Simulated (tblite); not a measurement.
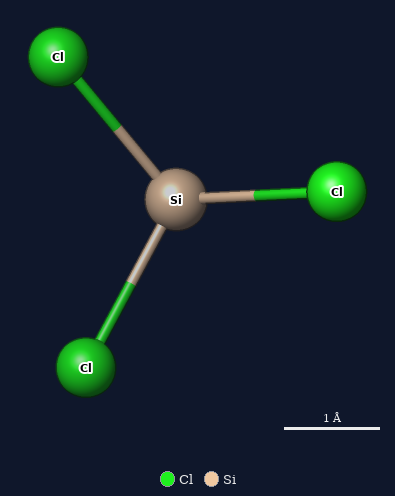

The input geometry (ball-and-stick view, seen at an oblique angle). Bond lengths as drawn: Cl–Si 2.01 to 2.05 Å.

# Run report: SiCl$_{3}$, geometry relaxation

The run: geometry relaxation of SiCl$_{3}$, multiplicity 2, SMILES Cl[Si](Cl)Cl. Method and program: GFN2-xTB geometry optimisation, gas phase (tblite 0.8.0).

## Log
```
step      E/eV     max force
  0    -420.36615    0.376
  1    -420.36925    0.241
  2    -420.37151    0.046
  3    -420.37157    0.038
  4    -420.37175    0.037
  5    -420.37180    0.040
  6    -420.37203    0.036
  7    -420.37210    0.018
  8    -420.37211    0.005
```

## Trajectory as extended XYZ (Å, eV, eV/Å), 9 frames, from step=0 to step=8
```
4
Properties=species:S:1:pos:R:3:forces:R:3 step=0 energy=-420.36615
Cl   -0.9257    1.6503   -0.6383   -0.0910   0.0890  -0.0450
Si   -0.0074    0.0138    0.0897    0.2830  -0.2270  -0.1000
Cl   -0.9648   -1.6815   -0.5069    0.0620   0.1490   0.0400
Cl    1.9178   -0.0220   -0.6116   -0.2540  -0.0110   0.1060
4
Properties=species:S:1:pos:R:3:forces:R:3 step=1 energy=-420.36925
Cl   -0.9270    1.6515   -0.6389   -0.0590   0.0350  -0.0210
Si   -0.0034    0.0105    0.0883    0.1860  -0.1310  -0.0780
Cl   -0.9639   -1.6794   -0.5063    0.0420   0.1090   0.0260
Cl    1.9141   -0.0221   -0.6101   -0.1690  -0.0130   0.0730
4
Properties=species:S:1:pos:R:3:forces:R:3 step=2 energy=-420.37151
Cl   -0.9295    1.6530   -0.6398   -0.0110  -0.0430   0.0130
Si    0.0042    0.0051    0.0851   -0.0020   0.0290  -0.0150
Cl   -0.9622   -1.6749   -0.5053    0.0010   0.0300  -0.0020
Cl    1.9072   -0.0227   -0.6071    0.0120  -0.0160   0.0050
4
Properties=species:S:1:pos:R:3:forces:R:3 step=3 energy=-420.37157
Cl   -0.9296    1.6524   -0.6396   -0.0150  -0.0340   0.0090
Si    0.0042    0.0055    0.0849    0.0040   0.0210  -0.0110
Cl   -0.9622   -1.6745   -0.5053    0.0000   0.0280  -0.0030
Cl    1.9074   -0.0229   -0.6070    0.0110  -0.0160   0.0050
4
Properties=species:S:1:pos:R:3:forces:R:3 step=4 energy=-420.37175
Cl   -0.9312    1.6491   -0.6388   -0.0340   0.0110  -0.0100
Si    0.0050    0.0074    0.0836    0.0190  -0.0080   0.0190
Cl   -0.9620   -1.6714   -0.5055   -0.0080   0.0090  -0.0070
Cl    1.9080   -0.0245   -0.6064    0.0220  -0.0130  -0.0020
4
Properties=species:S:1:pos:R:3:forces:R:3 step=5 energy=-420.37180
Cl   -0.9322    1.6483   -0.6387   -0.0340   0.0170  -0.0120
Si    0.0055    0.0078    0.0835    0.0200  -0.0100   0.0230
Cl   -0.9621   -1.6703   -0.5057   -0.0090   0.0040  -0.0080
Cl    1.9085   -0.0251   -0.6062    0.0230  -0.0110  -0.0030
4
Properties=species:S:1:pos:R:3:forces:R:3 step=6 energy=-420.37203
Cl   -0.9381    1.6447   -0.6386   -0.0220   0.0250  -0.0130
Si    0.0088    0.0097    0.0837    0.0150  -0.0100   0.0240
Cl   -0.9628   -1.6650   -0.5067   -0.0110  -0.0120  -0.0070
Cl    1.9119   -0.0288   -0.6055    0.0180  -0.0030  -0.0040
4
Properties=species:S:1:pos:R:3:forces:R:3 step=7 energy=-420.37210
Cl   -0.9409    1.6439   -0.6388   -0.0090   0.0140  -0.0060
Si    0.0103    0.0102    0.0844    0.0080  -0.0040   0.0110
Cl   -0.9633   -1.6633   -0.5073   -0.0070  -0.0110  -0.0030
Cl    1.9137   -0.0303   -0.6054    0.0070   0.0000  -0.0020
4
Properties=species:S:1:pos:R:3:forces:R:3 step=8 energy=-420.37211
Cl   -0.9416    1.6442   -0.6391   -0.0010   0.0030   0.0000
Si    0.0107    0.0102    0.0849    0.0030   0.0010   0.0000
Cl   -0.9636   -1.6633   -0.5075   -0.0030  -0.0040   0.0000
Cl    1.9143   -0.0305   -0.6054    0.0010   0.0010   0.0000
```

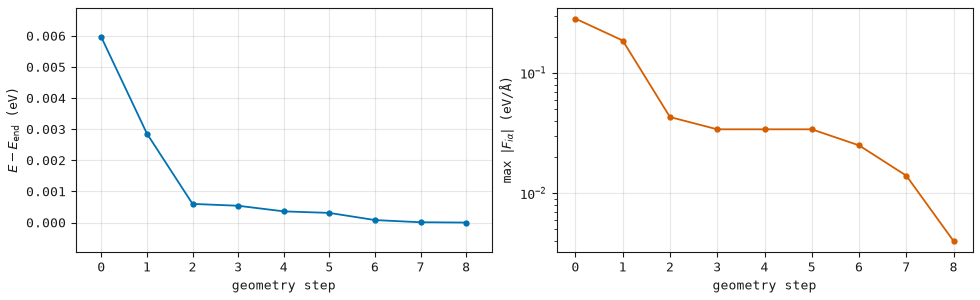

Progress of the relaxation, step by step (steps are counted from 0).

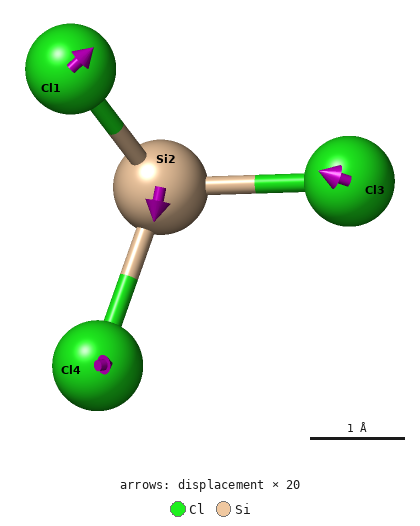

The starting structure with the displacements as pink arrows, magnified 20 times (ball-and-stick view, seen at a tilt). The two geometries are laid on each other by the best rigid fit. The largest move after the best rigid fit is that of Si2, 0.019 Å. By element the largest moves are Si 0.019 Å, Cl 0.018 Å. Among the contacts that change: Si2–Cl4 2.049 → 2.025 Å, Cl1–Si2 2.013 → 2.025 Å, Si2–Cl3 2.036 → 2.025 Å. Over 8 geometry steps the energy falls by 0.006 eV. Largest force component: 0.28 eV/Å at the start, 0.004 eV/Å at the end. (Atoms are counted from 1 in the order of the input.)

This output came from the following input.

## Input
```
{"job": {"kind": "relax", "xc": "GFN2-xTB", "basis": "xTB"}, "charge": 0, "multiplicity": 2}
Cl    -0.925700     1.650300    -0.638300
Si    -0.007400     0.013800     0.089700
Cl    -0.964800    -1.681500    -0.506900
Cl     1.917800    -0.022000    -0.611600
```

The first line tells a small driver script what to run in tblite; the rest is the geometry in Å.

Run as:
```bash
OMP_NUM_THREADS=1 python <driver script> task.json out
```

## Summary

| quantity | value |
| --- | --- |
| outcome | converged |
| total energy | −420.3721 eV |
| hardware | 1 CPU thread, shared host |
| peak memory | 0.34 GiB |

Time and hardware: the GFN2-xTB geometry optimisation behind this (4 atoms in its input) took 0.04 s of wall time on one thread of Arm Neoverse V2. The machine was shared with other jobs, which can slow a run.
